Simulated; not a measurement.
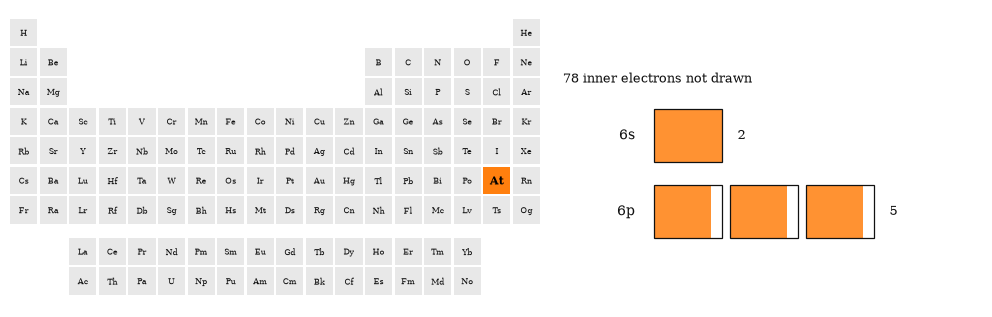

*Left, the place of astatine in the periodic table; right, the outer shells as the input fills them: a box for each of the 2l + 1 orbitals, shaded by the share of the shell that is filled, with the electron count at the right.*

Run report: At, atomic calculation

- system: atomic astatine (At) in the configuration [Xe] 4f14 5d10 6s2 6p5 (open shells shared over both j by 2j + 1).
- method: Dirac Kohn-Sham, LDA (Slater exchange, Perdew-Wang correlation), spin-unpolarised, spherical densities, finite nucleus (the in-house radial solver)

What the run reported:

- outcome: converged
- total energy: −22907.5104 hartree
- kinetic energy: 26998.2403 hartree
- electron–nucleus energy: −58260.3669 hartree
- Hartree energy: 8758.0725 hartree
- exchange–correlation energy: −403.456323 hartree
- radius at density 0.001 e/bohr³: 4.67 bohr
- SCF iterations: 12
- hardware: 1 thread of Arm Neoverse V1, 95 GiB of memory available, shared host

What is odd here:

A numerical setting was moved from its usual value: mixing factor beta = 1. The program ran to the end, and its total energy equals that of the same run with the usual input (−22907.51045 hartree) within 10⁻⁵ hartree, so the oddity leaves no trace in it.

Input file:
```
Z 85
configuration [Hg] 6p5
relativity Dirac
functional lda,pw
spin unpolarised
j_filling average
nucleus finite rms 5.5391 fm
c 137.035999084
mixing 1
max_iterations 81
```

Energies in input and log are in hartree, lengths in bohr (the nuclear radius in fm).

The run was one of a batch that the task file lists, launched with:
```bash
python <driver script> task.json out
```

Log:
```
1s1/2   1   2.0000       -3513.15931143
2s1/2   1   2.0000        -636.40984432
2p1/2   1   2.0000        -612.54298302
2p3/2   1   4.0000        -517.10612223
3s1/2   1   2.0000        -155.23782346
3p1/2   1   2.0000        -144.31859975
3p3/2   1   4.0000        -122.80919901
3d3/2   1   4.0000        -104.83243648
3d5/2   1   6.0000        -100.30492176
4s1/2   1   2.0000         -36.52039022
4p1/2   1   2.0000         -31.71523363
4p3/2   1   4.0000         -26.33414663
4d3/2   1   4.0000         -18.49412242
4d5/2   1   6.0000         -17.49031357
4f5/2   1   6.0000          -7.26175000
4f7/2   1   8.0000          -7.02291483
5s1/2   1   2.0000          -6.82596924
5p1/2   1   2.0000          -5.10064786
5p3/2   1   4.0000          -3.99549235
5d3/2   1   4.0000          -1.53779841
5d5/2   1   6.0000          -1.39310703
6s1/2   1   2.0000          -0.71641930
6p1/2   1   1.6667          -0.33391838
6p3/2   1   3.3333          -0.22283542
Etot -22907.510447990553
Ekin 26998.240291613576
Encl -58260.36687659265
Eh 8758.07246040839
Exc -403.4563234198688
err 3.963297298347527e-09
it 12
```

Of two timed runs behind this, the shorter needed 0.16 s of wall time and the longer 0.18 s, on one thread of Arm Neoverse V1. The machines were shared with other jobs.
